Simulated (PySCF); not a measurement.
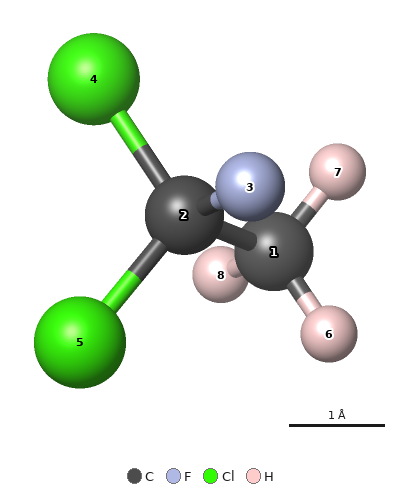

Fig. 1: The structure as given in the input (ball-and-stick view, seen at a tilt; atoms are numbered from 1 in the order of the input). Bond lengths as drawn: C–C 1.50 Å, C–Cl 1.78 Å, C–F 1.35 Å and C–H 1.09 Å.

# Single-point calculation of C₂H₃Cl₂F (charge +1)

- system: C₂H₃Cl₂F, charge +1, multiplicity 2
- method: CAM-B3LYP/6-31G*, UKS (PySCF 2.14.0)

The geometry is that of the parent species in another charge or spin state. The geometry comes from this level: PBE0-D4/def2-TZVP.

### The input (run.py)
```python
from pyscf import gto, dft

mol = gto.M(
    atom='geometry.xyz',
    max_memory=1860,
    spin=1,
    basis='6-31g*',
    charge=1,
    verbose=3,
)

myscf = dft.UKS(mol)
myscf.xc = 'cam-b3lyp'
myscf.grids.level = 5
myscf.conv_tol = 1e-10
myscf.kernel()
if not myscf.converged:
    myscf = myscf.newton().run(myscf.mo_coeff, myscf.mo_occ)

etot = myscf.e_tot
print('E(%s) = %.9f' % ('CAM-B3LYP', etot))
```

### File geometry.xyz
```
8
C2H3Cl2F
C     -0.133500    -0.505900     0.646300
C      0.199400     0.391300    -0.511300
F      1.523600     0.643200    -0.537400
Cl    -0.232400    -0.372700    -2.055900
Cl    -0.641100     1.950200    -0.373000
H      0.163400    -0.011800     1.572000
H      0.414900    -1.442000     0.535900
H     -1.202100    -0.709300     0.667600
```

Hardware: 1 thread of Arm Neoverse V1, 112 GiB of memory available, shared host.

Run as:
```bash
OMP_NUM_THREADS=1 python run.py
```

### What the program printed
```
WARN: HOMO -0.37310935603505 >= LUMO -0.373109356035048

converged SCF energy = -1097.74870109583  <S^2> = 0.75649725  2S+1 = 2.0064867
E(CAM-B3LYP) = -1097.748701096
```

### Key numbers

- outcome: converged
- total energy: −1097.748701 hartree
- basis functions: 84
- ⟨S²⟩: 0.756
- wall time: 90 s
- peak memory: 0.46 GiB

### Remarks

Further notes kept with the run: dipole of an ion depends on the origin.
